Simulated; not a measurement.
**Random alloy of the tetragonal HfO2 with Si on Hf sites line, x = 0.1875 (96 atoms) under strain**

How stiff is random alloy of the tetragonal HfO2 with Si on Hf sites line, x = 0.1875 (96 atoms), and how do its levels respond to strain?

Method: Kohn-Sham DFT, RPBE, PAW (set soft_2), plane waves.

## 1. Set-up

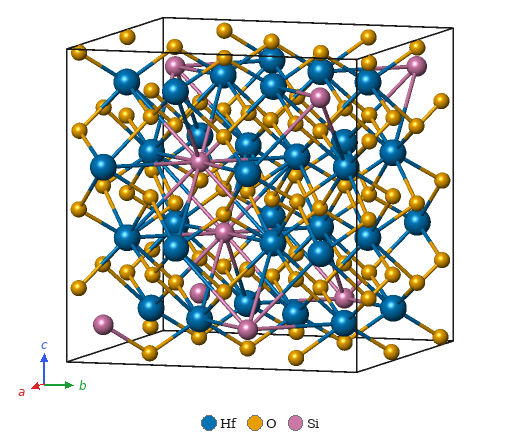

The cell as given, slightly off an axis (hafnium blue, oxygen orange, silicon pink). Bonds to atoms that aren't drawn are left out. Some periodic images of atoms are drawn too.

The cell holds 96 atoms: 26 Hf, 64 O and 6 Si. Cell: a = 10.020 Å, b = 10.020 Å, c = 10.322 Å, α = 90.0°, β = 90.0°, γ = 90.0°. It derives from HfO2 (tetragonal HfO2 with Si on Hf sites) and SiO2, repeated 2×2×2. Tetragonal HfO2 with Si on Hf sites: 96 atoms, 6 of 32 Hf sites given to Si at random, cell and internal coordinates interpolated linearly between the end members (Vegard's rule); not relaxed, displaced by a Gaussian of 0.02 Å. Lattice constants are starting values near those of PBE.

What the set-up can't give: Only the Γ point is sampled. The levels lack spin–orbit coupling, which is large for the heavy elements here.

## 2. Single point at the start

A single point comes first, to see the forces before anything moves.

input.yaml

```yaml
crystal:
  lattice:
    - [10.02043, 0.0, 0.0]
    - [0.0, 10.02043, 0.0]
    - [0.0, 0.0, 10.32235]
  atoms:
    - { symbol: Hf, position: [0.25324, 0.37378, 0.12398] }
    - { symbol: Hf, position: [0.24786, 0.12673, 0.37054] }
    - { symbol: O, position: [0.12848, 0.99848, 0.02562] }
    - { symbol: O, position: [0.1245, 0.00292, 0.27101] }
    - { symbol: O, position: [0.37436, 0.99923, 0.4772] }
    - { symbol: O, position: [0.3728, 0.99966, 0.2233] }
    - { symbol: Si, position: [8.0e-05, 0.12616, 0.12287] }
    - { symbol: Hf, position: [0.00228, 0.3768, 0.37597] }
    - { symbol: O, position: [0.3768, 0.24864, 0.02476] }
    - { symbol: O, position: [0.37313, 0.24947, 0.27603] }
    - { symbol: O, position: [0.12362, 0.24921, 0.47367] }
    - { symbol: O, position: [0.12331, 0.24866, 0.22498] }
    - { symbol: Hf, position: [0.24777, 0.37547, 0.62822] }
    - { symbol: Si, position: [0.25148, 0.12462, 0.87328] }
    - { symbol: O, position: [0.12351, 0.00338, 0.5251] }
    - { symbol: O, position: [0.12373, 0.00038, 0.77907] }
    - { symbol: O, position: [0.37524, 0.00123, 0.97558] }
    - { symbol: O, position: [0.3743, 0.99772, 0.72432] }
    - { symbol: Hf, position: [0.99958, 0.12617, 0.62663] }
    - { symbol: Hf, position: [0.00186, 0.37557, 0.87671] }
    - { symbol: O, position: [0.37349, 0.2525, 0.52599] }
    - { symbol: O, position: [0.37441, 0.25098, 0.77485] }
    - { symbol: O, position: [0.12726, 0.25303, 0.97923] }
    - { symbol: O, position: [0.12221, 0.24712, 0.72402] }
    - { symbol: Hf, position: [0.25032, 0.87675, 0.12561] }
    - { symbol: Hf, position: [0.24596, 0.62439, 0.3766] }
    - { symbol: O, position: [0.12546, 0.50152, 0.02457] }
    - { symbol: O, position: [0.1246, 0.50037, 0.27579] }
    - { symbol: O, position: [0.3754, 0.50024, 0.4737] }
    - { symbol: O, position: [0.37575, 0.50024, 0.22719] }
    - { symbol: Si, position: [0.00239, 0.62537, 0.12427] }
    - { symbol: Hf, position: [0.99873, 0.87585, 0.37515] }
    - { symbol: O, position: [0.37431, 0.75009, 0.0238] }
    - { symbol: O, position: [0.37639, 0.74911, 0.27737] }
    - { symbol: O, position: [0.12581, 0.75118, 0.47288] }
    - { symbol: O, position: [0.12534, 0.75148, 0.22315] }
    - { symbol: Hf, position: [0.24947, 0.87507, 0.62234] }
    - { symbol: Hf, position: [0.25063, 0.62669, 0.87333] }
    - { symbol: O, position: [0.1257, 0.49738, 0.52493] }
    - { symbol: O, position: [0.12178, 0.50224, 0.77579] }
    - { symbol: O, position: [0.37495, 0.49845, 0.97747] }
    - { symbol: O, position: [0.37893, 0.49629, 0.7274] }
    - { symbol: Hf, position: [0.00325, 0.62567, 0.62268] }
    - { symbol: Si, position: [0.00172, 0.87464, 0.87383] }
    - { symbol: O, position: [0.37254, 0.7511, 0.52654] }
    - { symbol: O, position: [0.37376, 0.75104, 0.77278] }
    - { symbol: O, position: [0.1266, 0.75009, 0.97464] }
    - { symbol: O, position: [0.1248, 0.75173, 0.72645] }
    - { symbol: Hf, position: [0.75106, 0.37527, 0.12515] }
    - { symbol: Hf, position: [0.75123, 0.12546, 0.37632] }
    - { symbol: O, position: [0.62438, 0.99514, 0.02701] }
    - { symbol: O, position: [0.62937, 0.00088, 0.27481] }
    - { symbol: O, position: [0.87473, 0.99976, 0.47503] }
    - { symbol: O, position: [0.87276, 0.99897, 0.22307] }
    - { symbol: Hf, position: [0.5005, 0.12441, 0.12596] }
    - { symbol: Si, position: [0.49965, 0.37697, 0.37541] }
    - { symbol: O, position: [0.87937, 0.24622, 0.02375] }
    - { symbol: O, position: [0.8768, 0.25505, 0.27452] }
    - { symbol: O, position: [0.62509, 0.24955, 0.47758] }
    - { symbol: O, position: [0.62443, 0.25136, 0.22438] }
    - { symbol: Si, position: [0.74746, 0.37563, 0.62597] }
    - { symbol: Hf, position: [0.75258, 0.12478, 0.8738] }
    - { symbol: O, position: [0.62612, 0.00048, 0.52554] }
    - { symbol: O, position: [0.62485, 0.00232, 0.77572] }
    - { symbol: O, position: [0.8788, 0.00222, 0.97628] }
    - { symbol: O, position: [0.87175, 0.0012, 0.72581] }
    - { symbol: Hf, position: [0.50162, 0.12708, 0.62422] }
    - { symbol: Hf, position: [0.50164, 0.37388, 0.87879] }
    - { symbol: O, position: [0.87234, 0.24649, 0.5218] }
    - { symbol: O, position: [0.87322, 0.24777, 0.77879] }
    - { symbol: O, position: [0.62435, 0.24732, 0.97716] }
    - { symbol: O, position: [0.62383, 0.24753, 0.7267] }
    - { symbol: Hf, position: [0.75124, 0.87413, 0.12773] }
    - { symbol: Hf, position: [0.75026, 0.62823, 0.37597] }
    - { symbol: O, position: [0.62811, 0.50022, 0.02264] }
    - { symbol: O, position: [0.62989, 0.49891, 0.27461] }
    - { symbol: O, position: [0.8736, 0.49959, 0.47547] }
    - { symbol: O, position: [0.8754, 0.50132, 0.22847] }
    [... 12 atom lines left out ...]
    - { symbol: Hf, position: [0.50167, 0.62808, 0.62647] }
    - { symbol: Hf, position: [0.50177, 0.87325, 0.87332] }
    - { symbol: O, position: [0.87212, 0.75246, 0.52451] }
    - { symbol: O, position: [0.87779, 0.74844, 0.77415] }
    - { symbol: O, position: [0.62519, 0.75184, 0.97512] }
    - { symbol: O, position: [0.62542, 0.75003, 0.72534] }
kpoints:
  mp_grid: { grid: [1, 1, 1] }
hamiltonian:
  xc: rpbe
scf:
  occupations: { method: fixed }
output:
  forces: true
```

On the command line:

```bash
$ dft run input.yaml --threads 4 --pin off --max-ram 8192MiB --backend cpu --events-out ev --progress --plain --runs-dir out
```

Numbers of over 12 decimals in the logs are rounded to 6 here.

Log:

```text
[...]
Pseudopotentials: kind: paw
Pseudopotential: Hf, paw, valence charge 26, recommended cutoff 420 eV (normal), Hf.paw
Pseudopotential: O, paw, valence charge 6, recommended cutoff 420 eV (normal), O.paw
Pseudopotential: Si, paw, valence charge 4, recommended cutoff 420 eV (normal), Si.paw
[... 5 lines on functional and potentials left out ...]
Crystal: 96 atoms, lattice volume = 1036.457 Å³
Basis set: ecut = 420 eV, 20231 PW (Γ), exchange–correlation on 144×144×144 points (8 copies of the dense FFT grid, shifted against one another)
Bands: 651, of which v1, the nominal top of the filled ones, is band 542 counted from 1 (541 counted from 0)
Symmetry: 1 space group operations
Space group: P1 (ITA 1), of the structure as read, at distance tolerance 1.0e-4 Å
k-points: 1
[... 10 lines on functional and potentials left out ...]
Initial density: superposition of atomic densities (neutral atoms: chi_scale 0, normalization atom), corrected by the library's trained network
Initial wavefunctions: pseudopotential atomic-orbital guess
[...]
SCF iter   1: F=—  HF=-449461.250521 eV  |F-HF|=—  |Δ(HF+E_count)|=         —  Δρ=5.89e-3  dr2=3.90e-1  ethr=1.77e-3  ⟨swp⟩=5.0  Hψ=1758  notcnv=0  defer=107
preconditioner: auto → Resta (q_TF=auto, 2.749 Å⁻¹)  ε∞=5.4  [insulator: Δε(μ)=2.583 eV  Ē_g=17.628 eV  n_scr=372 (ndim 8)  ℏωp=37.1 eV  f_vac=0.049  ε∞_Penn≈5.4]
[...]
SCF iter   9: F=—  HF=-449461.209773 eV  |F-HF|=—  |Δ(HF+E_count)|=   7.05e-6  Δρ=1.39e-5  dr2=1.69e-6  ethr=3.27e-10  ⟨swp⟩=2.0  Hψ=1004  notcnv=0  defer=103
SCF iter  10: F=-449461.209773 eV  HF=-449461.209773 eV  |F-HF|=9.07e-8  |Δ(HF+E_count)|=   2.08e-7  Δρ=2.96e-6  dr2=7.39e-8  ethr=9.23e-12  ⟨swp⟩=4.0  Hψ=3026  notcnv=0
SCF 1 converged in 10 iterations: F = -449461.209773 eV  dr2 = 7.39e-8
[...]
SCF converged after 10 iterations
Free energy (F): -449461.209773 eV
Harris-Foulkes:  -449461.209773 eV  (|F-HF|=9.07e-8)
Internal energy: -449461.209773 eV  (E = F + TS)
E sigma→0 (E₀):  -449461.209773 eV
Fermi energy:    13.957939 eV
--- Per-component energies (eV) ---
[...]
Σ components = -449461.209773   (vs F -449461.209773, Δ=0.00e0)
--- Forces (eV/Å), atoms counted from 1 ---
  atom   1  Hf    -0.07524389     0.02551126     0.23919060
  atom   2  Hf    -0.11331473    -0.64610620     1.16675974
  atom   3  O     -2.42090341     2.57923417     0.52332398
  atom   4  O     -0.53513529    -0.50749998     0.25776673
[...]
atom  96  O      0.10807204     0.30730031     0.50847952
  max |Σ_I F_I| component: 8.23e-5 eV/Å
```

The job ended after 23 s (4 threads of Arm Neoverse V2, shared host; peak memory 1.9 GiB).

The r.m.s. force at the start is 1.00 eV/Å.

## 3. Cell and atoms relaxed

Cell and atoms are freed together, to release stress as well as forces.

input.yaml

```yaml
crystal:
  lattice:
    - [10.02043, 0.0, 0.0]
    - [0.0, 10.02043, 0.0]
    - [0.0, 0.0, 10.32235]
  atoms:
    [... the 96 atom lines of step 2 ...]
kpoints:
  mp_grid: { grid: [1, 1, 1] }
hamiltonian:
  xc: rpbe
scf:
  occupations: { method: fixed }
output:
  forces: true
relax:
  f_tol: 0.05
  max_steps: 150
  cell: {}
```

Log:

```text
[...]
Crystal: 96 atoms, lattice volume = 1036.457 Å³
Basis set: ecut = 420 eV, 20231 PW (Γ), exchange–correlation on 144×144×144 points (8 copies of the dense FFT grid, shifted against one another)
Bands: 651, of which v1, the nominal top of the filled ones, is band 542 counted from 1 (541 counted from 0)
Symmetry: 1 space group operations
[...]
k-points: 1
[...]
SCF iter   1: F=—  HF=-449461.250521 eV  |F-HF|=—  |Δ(HF+E_count)|=         —  Δρ=5.89e-3  dr2=3.90e-1  ethr=1.77e-3  ⟨swp⟩=5.0  Hψ=1758  notcnv=0  defer=107
[...]
SCF iter  10: F=-449461.209773 eV  HF=-449461.209773 eV  |F-HF|=9.06e-8  |Δ(HF+E_count)|=   2.07e-7  Δρ=2.96e-6  dr2=7.39e-8  ethr=9.23e-12  ⟨swp⟩=4.0  Hψ=3026  notcnv=0
SCF 1 converged in 10 iterations: F = -449461.209773 eV  dr2 = 7.39e-8
[...]
relax step   1: F+E_penalty+E_count = -449461.20977321 eV  Δ(F+E_penalty+E_count) = +0.000e0 eV  max|allowed force component| = 2.631e0 eV/Å  Δτ_max = 0.0000 Å  P = +7.341 GPa  Ω = 1036.457 Å³  (10 SCF iters, dr2 threshold 1.00e-7 eV, accepted)
[... from here on, the SCF cycles and remarks between the steps are left out ...]
relax step   2: F+E_penalty+E_count = -449470.49803883 eV  Δ(F+E_penalty+E_count) = -9.288e0 eV  max|allowed force component| = 2.060e0 eV/Å  Δτ_max = 0.1951 Å  P = -4.857 GPa  Ω = 1080.508 Å³  energy of the carried Pulay correction = -1.947e-1 eV  (9 SCF iters, dr2 threshold 9.60e-6 eV, accepted)
relax step   3: F+E_penalty+E_count = -449477.62782823 eV  Δ(F+E_penalty+E_count) = -7.130e0 eV  max|allowed force component| = 1.499e0 eV/Å  Δτ_max = 0.1950 Å  P = -2.104 GPa  Ω = 1071.316 Å³  energy of the carried Pulay correction = -1.547e-1 eV  (8 SCF iters, dr2 threshold 9.60e-6 eV, accepted)
relax step   4: F+E_penalty+E_count = -449482.67767967 eV  Δ(F+E_penalty+E_count) = -5.050e0 eV  max|allowed force component| = 9.639e-1 eV/Å  Δτ_max = 0.2000 Å  P = -0.620 GPa  Ω = 1074.017 Å³  energy of the carried Pulay correction = -1.665e-1 eV  (8 SCF iters, dr2 threshold 9.60e-6 eV, accepted)
relax step   5: F+E_penalty+E_count = -449485.73270880 eV  Δ(F+E_penalty+E_count) = -3.055e0 eV  max|allowed force component| = 5.360e-1 eV/Å  Δτ_max = 0.2000 Å  P = +0.150 GPa  Ω = 1079.375 Å³  energy of the carried Pulay correction = -1.897e-1 eV  (8 SCF iters, dr2 threshold 9.60e-6 eV, accepted)
relax step   6: F+E_penalty+E_count = -449486.84329348 eV  Δ(F+E_penalty+E_count) = -1.111e0 eV  max|allowed force component| = 3.657e-1 eV/Å  Δτ_max = 0.2000 Å  P = -0.302 GPa  Ω = 1088.164 Å³  energy of the carried Pulay correction = -2.277e-1 eV  (8 SCF iters, dr2 threshold 9.60e-6 eV, accepted)
relax step   7: F+E_penalty+E_count = -449487.14291747 eV  Δ(F+E_penalty+E_count) = -2.996e-1 eV  max|allowed force component| = 1.438e0 eV/Å  Δτ_max = 0.2000 Å  P = +0.272 GPa  Ω = 1089.615 Å³  energy of the carried Pulay correction = -2.339e-1 eV  (8 SCF iters, dr2 threshold 8.36e-6 eV, accepted)
relax step   8: F+E_penalty+E_count = -449487.16989030 eV  Δ(F+E_penalty+E_count) = -2.697e-2 eV  max|allowed force component| = 1.514e0 eV/Å  Δτ_max = 0.1128 Å  P = +0.527 GPa  Ω = 1090.059 Å³  energy of the carried Pulay correction = -2.358e-1 eV  (7 SCF iters, dr2 threshold 9.60e-6 eV, accepted)
relax step   9: F+E_penalty+E_count = -449487.76889159 eV  Δ(F+E_penalty+E_count) = -5.990e-1 eV  max|allowed force component| = 1.114e0 eV/Å  Δτ_max = 0.2000 Å  P = +0.016 GPa  Ω = 1095.380 Å³  energy of the carried Pulay correction = -2.586e-1 eV  (8 SCF iters, dr2 threshold 9.60e-6 eV, accepted)
relax step  10: F+E_penalty+E_count = -449488.18605904 eV  Δ(F+E_penalty+E_count) = -4.172e-1 eV  max|allowed force component| = 7.973e-1 eV/Å  Δτ_max = 0.2000 Å  P = +0.038 GPa  Ω = 1099.498 Å³  energy of the carried Pulay correction = -2.761e-1 eV  (7 SCF iters, dr2 threshold 9.60e-6 eV, accepted)
relax step  11: F+E_penalty+E_count = -449488.27814094 eV  Δ(F+E_penalty+E_count) = -9.208e-2 eV  max|allowed force component| = 6.348e-1 eV/Å  Δτ_max = 0.1950 Å  P = -0.042 GPa  Ω = 1103.184 Å³  energy of the carried Pulay correction = -2.917e-1 eV  (7 SCF iters, dr2 threshold 9.60e-6 eV, accepted)
relax step  12: F+E_penalty+E_count = -449488.39779736 eV  Δ(F+E_penalty+E_count) = -1.197e-1 eV  max|allowed force component| = 2.281e-1 eV/Å  Δτ_max = 0.2000 Å  P = -0.018 GPa  Ω = 1103.004 Å³  energy of the carried Pulay correction = -2.910e-1 eV  (8 SCF iters, dr2 threshold 9.60e-6 eV, accepted)
relax step  13: F+E_penalty+E_count = -449488.35476368 eV  Δ(F+E_penalty+E_count) = +4.303e-2 eV  max|allowed force component| = 4.829e-1 eV/Å  Δτ_max = 0.1231 Å  P = +0.136 GPa  Ω = 1102.399 Å³  energy of the carried Pulay correction = -2.884e-1 eV  (8 SCF iters, dr2 threshold 3.25e-6 eV, rejected (line search))
relax step  14: F+E_penalty+E_count = -449488.45021530 eV  Δ(F+E_penalty+E_count) = -5.242e-2 eV  max|allowed force component| = 1.242e-1 eV/Å  Δτ_max = 0.0615 Å  P = +0.001 GPa  Ω = 1103.241 Å³  energy of the carried Pulay correction = -2.920e-1 eV  (12 SCF iters, accepted)
relax step  15: F+E_penalty+E_count = -449488.46877803 eV  Δ(F+E_penalty+E_count) = -1.856e-2 eV  max|allowed force component| = 8.657e-2 eV/Å  Δτ_max = 0.0747 Å  P = +0.014 GPa  Ω = 1103.967 Å³  energy of the carried Pulay correction = -2.951e-1 eV  (8 SCF iters, dr2 threshold 9.63e-7 eV, accepted)
relax step  16: F+E_penalty+E_count = -449488.47227592 eV  Δ(F+E_penalty+E_count) = -3.498e-3 eV  max|allowed force component| = 1.327e-2 eV/Å  Δτ_max = 0.0256 Å  P = +0.006 GPa  Ω = 1103.773 Å³  energy of the carried Pulay correction = -2.942e-1 eV  (7 SCF iters, dr2 threshold 4.68e-7 eV, accepted)
relax step  17: F+E_penalty+E_count = -449488.92966237 eV  Δ(F+E_penalty+E_count) = -4.574e-1 eV  max|allowed force component| = 1.387e-2 eV/Å  Δτ_max = 0.0000 Å  P = +0.668 GPa  Ω = 1103.773 Å³  stress off target by 9.81e-1 GPa  SCF on the basis re-selected at this cell (its energy is not comparable with the rows above)  (9 SCF iters)
relax step  18: F+E_penalty+E_count = -449488.92333071 eV  Δ(F+E_penalty+E_count) = +6.332e-3 eV  max|allowed force component| = 5.483e-2 eV/Å  Δτ_max = 0.0319 Å  P = +0.175 GPa  Ω = 1108.710 Å³  energy of the carried Pulay correction = -2.115e-2 eV  (7 SCF iters, dr2 threshold 2.41e-6 eV, accepted)
relax step  19: F+E_penalty+E_count = -449488.92280003 eV  Δ(F+E_penalty+E_count) = +5.307e-4 eV  max|allowed force component| = 1.415e-2 eV/Å  Δτ_max = 0.0100 Å  P = +0.015 GPa  Ω = 1109.429 Å³  energy of the carried Pulay correction = -2.432e-2 eV  (7 SCF iters, dr2 threshold 1.88e-7 eV, accepted)
relax step  20: F+E_penalty+E_count = -449488.94798668 eV  Δ(F+E_penalty+E_count) = -2.519e-2 eV  max|allowed force component| = 1.397e-2 eV/Å  Δτ_max = 0.0000 Å  P = +0.028 GPa  Ω = 1109.429 Å³  stress off target by 7.23e-2 GPa  SCF on the basis re-selected at this cell (its energy is not comparable with the rows above)  (6 SCF iters)
relax step  21: F+E_penalty+E_count = -449488.94670580 eV  Δ(F+E_penalty+E_count) = +1.281e-3 eV  max|allowed force component| = 7.181e-3 eV/Å  Δτ_max = 0.0060 Å  P = +0.002 GPa  Ω = 1109.815 Å³  energy of the carried Pulay correction = -1.632e-3 eV  (8 SCF iters, dr2 threshold 1.31e-8 eV, accepted)
relax step  22: F+E_penalty+E_count = -449488.94928195 eV  Δ(F+E_penalty+E_count) = -2.576e-3 eV  max|allowed force component| = 7.132e-3 eV/Å  Δτ_max = 0.0000 Å  P = +0.002 GPa  Ω = 1109.815 Å³  stress off target by 1.00e-2 GPa  SCF on the basis re-selected at this cell (its energy is not comparable with the rows above)  (4 SCF iters)
[...]
SCF converged after 4 iterations
Free energy (F): -449488.949282 eV
[...]
Internal energy: -449488.949282 eV  (E = F + TS)
E sigma→0 (E₀):  -449488.949282 eV
Fermi energy:    12.497706 eV
[...]
--- Forces (eV/Å), atoms counted from 1 ---
  atom   1  Hf     0.00019493     0.00195002    -0.00128887
  atom   2  Hf     0.00177894    -0.00110361    -0.00112136
  atom   3  O     -0.00054576     0.00010263     0.00014859
  atom   4  O     -0.00063176     0.00050433     0.00029848
  atom   5  O     -0.00176056     0.00318815     0.00054805
  atom   6  O      0.00121290     0.00015673    -0.00130727
  atom   7  Si    -0.00104656    -0.00003109    -0.00086977
  atom   8  Hf    -0.00134893    -0.00003893     0.00263624
  atom   9  O     -0.00021303     0.00027397     0.00097479
  atom  10  O     -0.00039200    -0.00018250     0.00136191
  atom  11  O     -0.00048675     0.00115537     0.00085146
  atom  12  O     -0.00098455     0.00048053    -0.00045657
  atom  13  Hf     0.00318043     0.00213463     0.00058097
  atom  14  Si    -0.00095115     0.00224478     0.00121184
[...]
atom  95  O      0.00001545     0.00166969    -0.00146755
  atom  96  O     -0.00100589     0.00112281    -0.00001838
  max |Σ_I F_I| component: 1.31e-5 eV/Å
--- Stress (GPa, compression-positive) ---
       -0.000954      -0.002318      -0.001078
       -0.002318       0.001545       0.005323
       -0.001077       0.005323       0.006038
  P = ⅓ Tr σ = 0.0022 GPa (0.022 kbar)
--- Relaxed structure (19 steps of the walk, 18 accepted, 3 SCFs on fresh bases) ---
  F+E_penalty+E_count = -449488.94928195 eV   max|allowed force component| = 7.132e-3 eV/Å   (the final SCF, on the basis selected at the relaxed cell)
  cell:  # Å, volume = 1109.8148 Å³
    - [10.036478, 0.062596, -0.00298456]
    - [0.062596, 10.281658, 0.085831]
    - [-0.00307449, 0.088418, 10.756039]
  atoms:
    - { symbol: Hf, position: [0.229646, 0.366847, 0.134123] }
    - { symbol: Hf, position: [0.244839, 0.105706, 0.378419] }
    - { symbol: O, position: [0.087754, 1.019003, 0.067753] }
    - { symbol: O, position: [0.137794, -0.048652, 0.302635] }
[...]
- { symbol: O, position: [0.628730, 0.792564, 0.711782] }
```

Elapsed: 7.7 min, on 4 threads; peak memory 2 GiB.

The relaxation converged after 19 steps, with a largest force component of 0.0071 eV/Å.

[end of part 1 of 3]

[Logs are printed without paths, hosts, clocks, repeated set-up lines and the standing remarks that a program may print on its own settings, such as how far it seeks lower states.]

[Hosts, paths, dates, database ids (printed as entryN), source tags and the programs' standing remarks are cut or masked in the printed files.]
